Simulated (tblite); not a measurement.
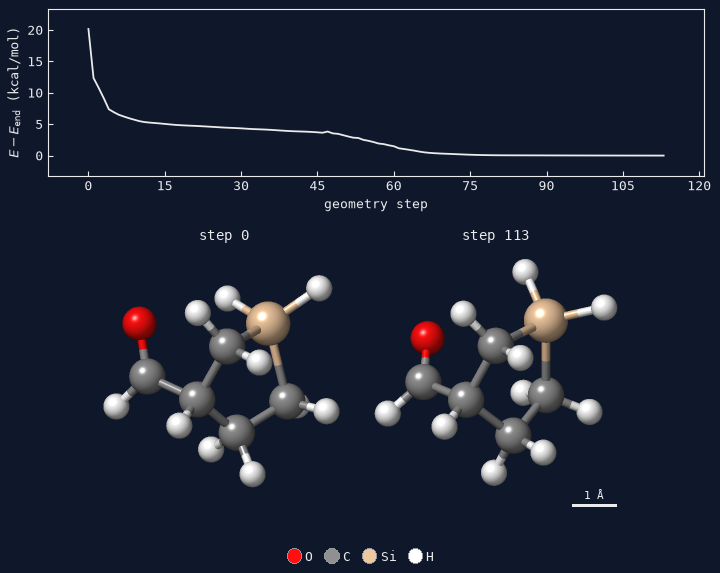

First and last geometry of a relaxation of C$_{5}$H$_{10}$OSi, with the history of the run. Style: ball-and-stick. Shown at a tilt.

Level of theory: tblite, GFN2-xTB geometry optimisation, gas phase. 

Question: What do the curves and the structures tell?

Answer: It converged. The largest moves after the best rigid fit, 1.10 Å, are those of H atoms. Largest moves by element: H 1.10 Å, O 0.93 Å, C 0.42 Å, Si 0.24 Å. Some distances before and after: C–C 1.461 → 1.544 Å, C–H 1.129 → 1.093 Å, C–Si 1.879 → 1.906 Å, C–O 1.227 → 1.201 Å. Bond angles that change, for instance: Si–C–H 104.6° → 113.8°, C–C–C 116.5° → 108.5°, C–C–H 118.0° → 110.1°. Among other motions, torsion angles change about C–C by about 55°, C–Si by about 45°, C–C by about 35°. Over 113 geometry steps the energy falls by 20.2 kcal/mol. The run took 1.2 s on 1 thread of Arm Neoverse N1 (shared host).
